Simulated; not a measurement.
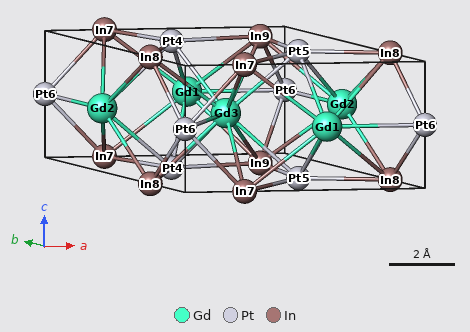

**Figure 1.** The input geometry (ball-and-stick view of the cell of the calculation, seen at an oblique angle; atoms are numbered from 1 in the order of the input). An atom can appear more than once, as a periodic image.

## Single-point calculation of GdInPt (part 1 of 2)

The run: single-point calculation of GdInPt (P-62m, 9 atoms in the cell). Method and program: DFT PBEsol, scalar-relativistic, plane waves, PAW, spin-polarised.

The structure was built on a prototype by a generator; it need not be a known phase. Figures and captions count atoms from 1; the log counts them from 0 in places.

### Input
```yaml
crystal:
  lattice:
    - [7.51458476, 0.0, 0.0]
    - [-3.75729238, 6.5078213, 0.0]
    - [0.0, 0.0, 4.01791382]
  atoms:
    - { symbol: Gd, position: [0.592, 0.0, 0.5], spin: 7.0 }
    - { symbol: Gd, position: [0.0, 0.592, 0.5], spin: 7.0 }
    - { symbol: Gd, position: [0.408, 0.408, 0.5], spin: 7.0 }
    - { symbol: Pt, position: [0.3333333333, 0.6666666667, 0.0] }
    - { symbol: Pt, position: [0.6666666667, 0.3333333333, 0.0] }
    - { symbol: Pt, position: [0.0, 0.0, 0.5] }
    - { symbol: In, position: [0.248, 0.0, 0.0] }
    - { symbol: In, position: [0.0, 0.248, 0.0] }
    - { symbol: In, position: [0.752, 0.752, 0.0] }
basis:
  ecutwfc: 420
kpoints:
  mp_grid: { grid: [3, 3, 4] }
hamiltonian:
  xc: pbesol
scf:
  occupations: { method: gaussian, width: 0.1 }
  lower_state_search: "off"
output:
  forces: true
  stress: true
  eigenvalues: true
  populations: true
  hubbard: { sites: [{ species: Gd, l: f }] }
magnetization:
  spin_polarized: true
```

Launch command:
```bash
dft run input.yaml --threads 8 --pin off --max-ram 14336MiB --backend cpu --events-out ev --progress --plain --runs-dir out
```

### The program's output
```
Gd: projections on atomic orbitals take those of the free atom [Kr 4d10] 4f7 5s2 5p6 5d1 6s2, of charge +0.00 (hamiltonian.pseudopotentials.projection_atoms); the dataset's partial waves leave at most 2.5e-4 of an orbital's norm unspanned inside its sphere
Engine: dft, aarch64-unknown-linux-gnu
Pseudopotentials: kind: paw
Pseudopotential: Gd, paw, valence charge 18, recommended cutoff 420 eV (normal), Gd.paw
Pseudopotential: Pt, paw, valence charge 18, recommended cutoff 420 eV (normal), Pt.paw
Pseudopotential: In, paw, valence charge 13, recommended cutoff 420 eV (normal), In.paw
Functional definition: PBEsol
  exchange = pbesol_x
  correlation = pbesol_c
Crystal: 9 atoms, lattice volume = 196.490 Å³
Basis set: ecut = 420 eV, 3865 PW (Γ), exchange–correlation on 108×108×54 points (8 copies of the dense FFT grid, shifted against one another)
Bands: 101, of which v1, the nominal top of the filled ones, is band 74 counted from 1 (73 counted from 0)
Symmetry: 12 space group operations
Space group: P-62m (ITA 189), of the structure as read, at distance tolerance 5.8e-5 Å
Magnetic group: BNS 189.221 (UNI 1451), of the structure as read, at distance tolerance 5.8e-5 Å
k-points: 9 of 36 (time reversal used)
Non-local potential: Gd, projectors of the file, l = 0: 3, l = 1: 2, l = 2: 2, l = 3: 3
Non-local potential: Pt, projectors of the file, l = 0: 3, l = 1: 2, l = 2: 2, l = 3: 1
Non-local potential: In, projectors of the file, l = 0: 2, l = 1: 2, l = 2: 2, l = 3: 2
PAW form: soft (Blöchl's): semilocal exchange-correlation on the pseudo side does not see the compensation charge
PAW frozen core: Gd, regenerated for the run's functional, and the local potential with it (the file was generated under x = pbe(κ = 0.804, μ = 0.2195149727645171), c = pbe(β = 0.06672455060314922))
PAW frozen core: Pt, regenerated for the run's functional, and the local potential with it (the file was generated under x = pbe(κ = 0.804, μ = 0.2195149727645171), c = pbe(β = 0.06672455060314922))
PAW frozen core: In, regenerated for the run's functional, and the local potential with it (the file was generated under x = pbe(κ = 0.804, μ = 0.2195149727645171), c = pbe(β = 0.06672455060314922))
PAW one-centre angular grid: Gd, 590 points (default); XC on 64 Gauss nodes
PAW one-centre angular grid: Pt, 590 points (default); XC on 64 Gauss nodes
PAW one-centre angular grid: In, 590 points (default); XC on 64 Gauss nodes
Initial density: superposition of atomic densities (chi_scale 0.1, normalization cell, long waves kept (reshape's long-wave potential 0.02 eV rms))
Starting moments: Σ|m| = 21 μB on 3 of 9 sites
Initial wavefunctions: pseudopotential atomic-orbital guess
Functional: x = pbesol(κ = 0.804, μ = 0.12345679012345678), c = pbesol(β = 0.046)
SCF iter   1: F=—  HF=-81479.769968 eV  |F-HF|=—  |Δ(HF+E_count)|=         —  Δρ=5.94e-1 (↑2.55e-1 ↓5.94e-1)  dr2=1.99e3  dr2_m=7.44e1  M=3.677 μB ∫|m|=3.753 μB  β_m=0.02  ethr=3.10e-3  ⟨swp⟩=5.9  Hψ=6077  notcnv=0  defer=1
Mixer restart at iter 1: flushing history
preconditioner: auto → Kerker (q_TF=auto, 2.599 Å⁻¹)  [metal: Δε(μ)=0.039 eV  Ē_g=11.149 eV  σ=0.100 eV  W_gap=0.22  n_scr=68 (ndim 8)  ℏωp=28.7 eV  f_vac=0.000  D(μ)=5.22/eV (n_scr^D=32)]
spin=Collinear: Kerker preconditioning applied to the charge; magnetization (m = ρ↑ − ρ↓) channel mixes plain (no charge-response kernel on spin).
SCF iter   2: F=—  HF=-81438.982182 eV  |F-HF|=—  |Δ(HF+E_count)|=    4.08e1  Δρ=3.48e-1 (↑2.23e-1 ↓3.48e-1)  dr2=9.84e2  dr2_m=1.66e1  M=8.805 μB ∫|m|=9.325 μB  β_m=0.04  ethr=3.10e-3  ⟨swp⟩=2.8  Hψ=3443  notcnv=0  defer=263
Mixer restart at iter 2: flushing history
SCF iter   3: F=—  HF=-81425.320779 eV  |F-HF|=—  |Δ(HF+E_count)|=    1.37e1  Δρ=2.01e-1 (↑1.73e-1 ↓2.01e-1)  dr2=8.02e1  dr2_m=5.32e1  M=21.429 μB ∫|m|=22.120 μB  β_m=0.18  ethr=3.10e-3  ⟨swp⟩=3.6  Hψ=3551  notcnv=0  defer=245
Mixer restart at iter 3: flushing history
SCF iter   4: F=—  HF=-81421.862689 eV  |F-HF|=—  |Δ(HF+E_count)|=    3.46e0  Δρ=1.70e-1 (↑1.44e-1 ↓1.70e-1)  dr2=5.93e1  dr2_m=3.74e1  M=21.310 μB ∫|m|=21.926 μB  β_m=0.27  ethr=3.10e-3  ⟨swp⟩=2.3  Hψ=2406  notcnv=0  defer=206
Mixer restart at iter 4: flushing history
SCF iter   5: F=—  HF=-81417.696865 eV  |F-HF|=—  |Δ(HF+E_count)|=    4.17e0  Δρ=1.32e-1 (↑1.09e-1 ↓1.32e-1)  dr2=3.80e1  dr2_m=2.15e1  M=21.211 μB ∫|m|=21.704 μB  β_m=0.42  ethr=3.10e-3  ⟨swp⟩=2.2  Hψ=2806  notcnv=0  defer=206
Mixer restart at iter 5: flushing history
SCF iter   6: F=—  HF=-81413.426091 eV  |F-HF|=—  |Δ(HF+E_count)|=    4.27e0  Δρ=8.79e-2 (↑6.82e-2 ↓8.79e-2)  dr2=1.97e1  dr2_m=8.58e0  M=21.158 μB ∫|m|=21.481 μB  β_m=0.66  ethr=3.10e-3  ⟨swp⟩=2.1  Hψ=3180  notcnv=0  defer=215
Mixer restart at iter 6: flushing history
SCF iter   7: F=—  HF=-81411.003645 eV  |F-HF|=—  |Δ(HF+E_count)|=    2.42e0  Δρ=4.30e-2 (↑2.91e-2 ↓4.30e-2)  dr2=7.07e0  dr2_m=1.50e0  M=21.106 μB ∫|m|=21.286 μB  β_m=0.30  ethr=3.10e-3  ⟨swp⟩=2.1  Hψ=2729  notcnv=0  defer=215
Mixer restart at iter 7: flushing history
spin-set hold released at iteration 7 (site moments contracting): the magnetisation degrees of freedom join the quasi-Newton model from the next iteration; the mixer history was flushed
SCF iter   8: F=—  HF=-81415.470164 eV  |F-HF|=—  |Δ(HF+E_count)|=    4.47e0  Δρ=3.30e-2 (↑2.00e-2 ↓3.30e-2)  dr2=1.75e0  dr2_m=1.07e0  M=21.152 μB ∫|m|=21.359 μB  β_m=0.65  ethr=3.10e-3  ⟨swp⟩=2.7  Hψ=3197  notcnv=0  defer=213
SCF iter   9: F=—  HF=-81420.917723 eV  |F-HF|=—  |Δ(HF+E_count)|=    5.45e0  Δρ=9.70e-3 (↑8.18e-3 ↓9.70e-3)  dr2=8.13e-1  dr2_m=4.10e-3  M=21.282 μB ∫|m|=21.507 μB  β_m=0.62  ethr=1.19e-3  ⟨swp⟩=2.7  Hψ=3185  notcnv=0  defer=213
SCF iter  10: F=—  HF=-81420.764487 eV  |F-HF|=—  |Δ(HF+E_count)|=   1.53e-1  Δρ=2.59e-3 (↑2.44e-3 ↓2.59e-3)  dr2=6.48e-2  dr2_m=1.50e-4  M=21.288 μB ∫|m|=21.494 μB  β_m=0.77  ethr=5.53e-4  ⟨swp⟩=2.1  Hψ=2685  notcnv=0  defer=216
SCF iter  11: F=—  HF=-81420.753535 eV  |F-HF|=—  |Δ(HF+E_count)|=   1.10e-2  Δρ=1.95e-3 (↑9.63e-4 ↓1.95e-3)  dr2=1.99e-2  dr2_m=6.87e-4  M=21.237 μB ∫|m|=21.405 μB  β_m=0.63  ethr=4.40e-5  ⟨swp⟩=2.0  Hψ=2888  notcnv=0  defer=216
SCF iter  12: F=—  HF=-81420.749302 eV  |F-HF|=—  |Δ(HF+E_count)|=   4.23e-3  Δρ=6.82e-4 (↑5.56e-4 ↓6.82e-4)  dr2=7.45e-3  dr2_m=2.67e-5  M=21.268 μB ∫|m|=21.447 μB  β_m=0.69  ethr=1.36e-5  ⟨swp⟩=2.0  Hψ=2857  notcnv=0  defer=216
SCF iter  13: F=—  HF=-81420.748267 eV  |F-HF|=—  |Δ(HF+E_count)|=   1.04e-3  Δρ=5.22e-4 (↑2.12e-4 ↓5.22e-4)  dr2=2.48e-3  dr2_m=1.07e-4  M=21.250 μB ∫|m|=21.418 μB  β_m=0.77  ethr=5.07e-6  ⟨swp⟩=2.1  Hψ=2778  notcnv=0  defer=216
SCF iter  14: F=—  HF=-81420.747931 eV  |F-HF|=—  |Δ(HF+E_count)|=   3.35e-4  Δρ=1.95e-4 (↑1.05e-4 ↓1.95e-4)  dr2=3.66e-4  dr2_m=1.18e-5  M=21.250 μB ∫|m|=21.414 μB  β_m=0.74  ethr=1.69e-6  ⟨swp⟩=2.0  Hψ=1933  notcnv=0  defer=216
SCF iter  15: F=—  HF=-81420.747851 eV  |F-HF|=—  |Δ(HF+E_count)|=   8.06e-5  Δρ=4.20e-5 (↑4.14e-5 ↓4.20e-5)  dr2=5.36e-5  dr2_m=4.97e-8  M=21.251 μB ∫|m|=21.415 μB  β_m=0.77  ethr=2.49e-7  ⟨swp⟩=2.0  Hψ=2400  notcnv=0  defer=216
SCF iter  16: F=—  HF=-81420.747940 eV  |F-HF|=—  |Δ(HF+E_count)|=   8.97e-5  Δρ=1.55e-5 (↑1.53e-5 ↓1.55e-5)  dr2=3.95e-6  dr2_m=2.41e-8  M=21.252 μB ∫|m|=21.416 μB  β_m=0.86  ethr=3.64e-8  ⟨swp⟩=2.0  Hψ=2853  notcnv=0  defer=216
SCF iter  17: F=—  HF=-81420.747940 eV  |F-HF|=—  |Δ(HF+E_count)|=   5.86e-7  Δρ=5.62e-6 (↑5.00e-6 ↓5.62e-6)  dr2=3.81e-7  dr2_m=2.60e-9  M=21.252 μB ∫|m|=21.417 μB  β_m=0.93  ethr=2.69e-9  ⟨swp⟩=2.0  Hψ=2812  notcnv=0  defer=216
SCF iter  18: F=-81420.747940 eV  HF=-81420.747940 eV  |F-HF|=1.58e-8  |Δ(HF+E_count)|=   6.40e-8  Δρ=1.56e-6 (↑1.49e-6 ↓1.56e-6)  dr2=2.38e-8  dr2_m=1.38e-10  M=21.252 μB ∫|m|=21.417 μB  ethr=6.80e-11  ⟨swp⟩=12.0  Hψ=8843  notcnv=0
SCF 1 converged in 18 iterations: F = -81420.747940 eV  dr2 = 2.38e-8
  greatest PAW one-centre occupation: 1.000 electrons in one spin orbital (limit 2), on the Pt atom at site 4 (counted from 0), in its partial waves of l = 0
```

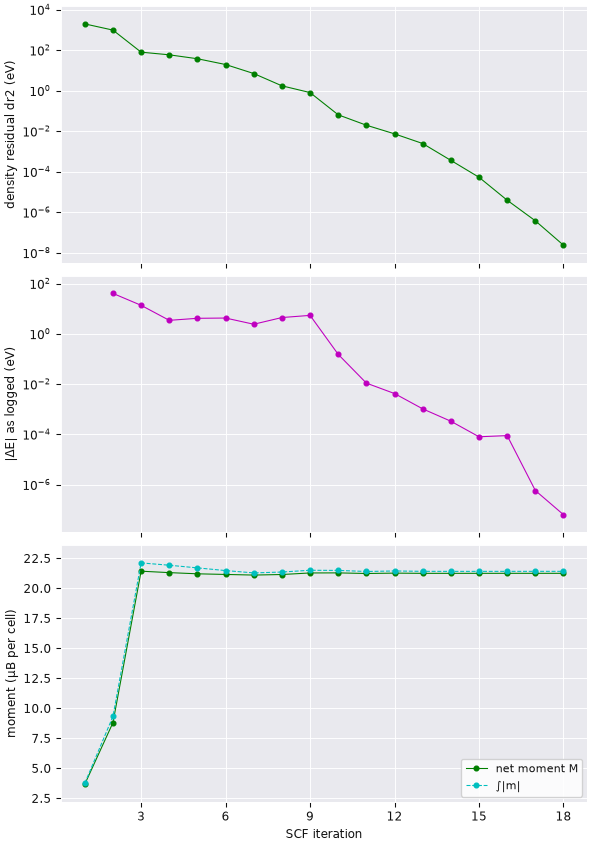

**Figure 2.** Convergence of the self-consistent field: density residual dr2, size of the energy change and magnetic moment against the SCF iteration. The residual falls at every step. The net moment goes from 3.7 to 21.3 μB per cell.

```
SCF converged after 18 iterations
Magnetization: 21.2524 μB (84.1262 up, 62.8738 down)
Absolute magnetization: 21.4134 μB (∫|ρ↑−ρ↓|, with the PAW one-centre terms)
Spin contamination: 0.0762 ħ² per cell (⟨S²⟩ above its minimum at these occupations)
Per-site moments (μB) at R_I (Å): [(6.956273418251821, 1.2525071927990659), (6.956273418251818, 1.2525071927990659), (6.956273418251821, 1.2525071927990659), (-0.012369424455922087, 1.1878105673449495), (-0.012369424455921024, 1.1878105673449495), (-0.00295351734588939, 1.1303535918198726), (-0.007181840230190838, 1.1303535918198726), (-0.007181840230190174, 1.1303535918198726), (-0.007181840230190507, 1.1303535918198726)]
Free energy (F): -81420.747940 eV
Harris-Foulkes:  -81420.747940 eV  (|F-HF|=1.58e-8)
Internal energy: -81420.727399 eV  (E = F + TS)
E sigma→0 (E₀):  -81420.737670 eV
Entropy (-TS):   -0.020540 eV (-2.282 meV/atom)
Fermi energy:    15.649959 eV
--- Per-component energies (eV) ---
  E_band       = -556.450691
  E_kinetic    = 3861.794010
  E_local      = -14272.920114  (includes V_loc(G=0)·N_el)
  E_nonlocal   = 2590.978664
  E_hartree    = 5670.903261
  E_xc         = -2122.375724
  E_vxc        = -1972.068989  (∫ρ·V_xc dr)
  E_paw        = -59245.097912  (= ΣΔE_a)
  E_vpaw       = -2106.037307  (= ΣTr[D̂ρ^β])
  E_aug_tail   = 0.000646  (compensation charges beyond the density's cutoff)
  E_ewald      = -17907.562393
  E_core_change = 3.552163  (= ΣΔE_core)
  E_smearing   = -0.020540  (= −TS)
  E_closure    = -0.000000  (closes the sum)
  Σ components = -81420.747940   (vs F -81420.747940, Δ=0.00e0)
--- Forces (eV/Å), atoms counted from 1 ---
  atom   1  Gd    -0.20708229     0.00000000     0.00000000
  atom   2  Gd     0.10354114    -0.17933852     0.00000000
  atom   3  Gd     0.10354114     0.17933852    -0.00000000
  atom   4  Pt    -0.00000000     0.00000000     0.00000000
  atom   5  Pt    -0.00000000    -0.00000000     0.00000000
  atom   6  Pt     0.00000000     0.00000000    -0.00000000
  atom   7  In     0.59177626     0.00000000    -0.00000000
  atom   8  In    -0.29588813     0.51249327    -0.00000000
  atom   9  In    -0.29588813    -0.51249327     0.00000000
  max |Σ_I F_I| component: 2.22e-16 eV/Å
--- Stress (GPa, compression-positive) ---
       -0.894163      -0.000000       0.000000
       -0.000000      -0.894163       0.000000
        0.000000       0.000000      -2.235093
  P = ⅓ Tr σ = -1.3411 GPa (-13.411 kbar)
--- Band table (eV; the first three rows and the last of 18) ---
```

Timing: the PBEsol single point behind this (9 atoms in its input) took 9.1 s of wall time on 8 threads of Arm Neoverse V2, with a peak memory of 1.2 GiB. The host was shared, and the program was a development build.
